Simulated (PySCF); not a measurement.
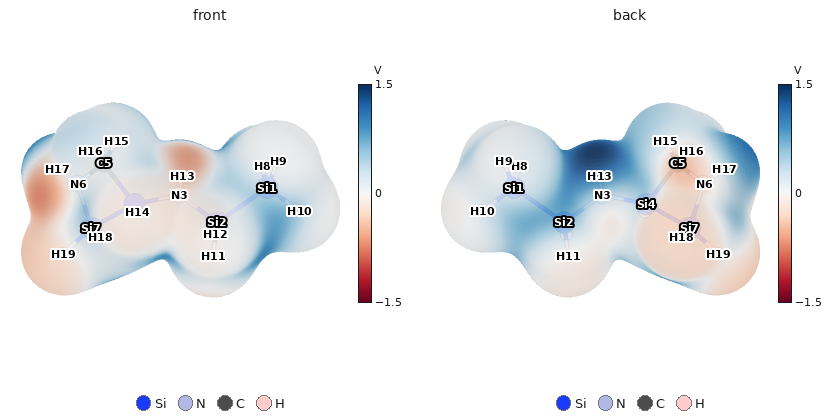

Figure. CH12N2Si4. The electrostatic potential painted on the density surface at 0.001 e/bohr³, seen from the front and from behind; the colour scale runs from red (negative) to blue (positive).

Geometry: GFN2-xTB.

All numbers below come from PySCF, PBE0/pcSseg-1, SCF density, gas phase, non-relativistic.

```xyz
19

Si    3.7991    0.1083   -0.7305
Si    2.0892    0.2830    0.8017
N     0.6061    0.2504   -0.0979
Si   -0.9920    0.5801    0.4911
C    -2.2722    0.4936   -0.9442
N    -3.1387   -0.5053   -0.3331
Si   -2.4688   -1.0814    1.1417
H     3.5497   -0.9034   -1.7679
H     4.0801    1.3501   -1.4585
H     5.0594   -0.2794   -0.0895
H     2.0691   -0.7893    1.8162
H     2.0331    1.5361    1.5629
H     0.6370   -0.2685   -0.9612
H    -0.9057    1.9127    1.1011
H    -1.8779    0.1503   -1.9076
H    -2.8198    1.4207   -1.1356
H    -3.9404   -0.8117   -0.8592
H    -2.1003   -2.5115    1.1074
H    -3.4169   -0.9254    2.2555
```

### Which sites attract a positive test charge, and which a negative one?

A positive charge is drawn to the negative regions and a negative charge to the positive ones. The most negative region (about −0.7 V) lies over N6, the most positive (about +1.4 V) over H13.

The PBE0/pcSseg-1 NMR shielding run behind this (19 atoms in its input) took 2.2 min (wall time) on one thread of Intel Xeon at 2.5 GHz, with a peak memory of 0.94 GiB. The host was shared, so the time is rough.
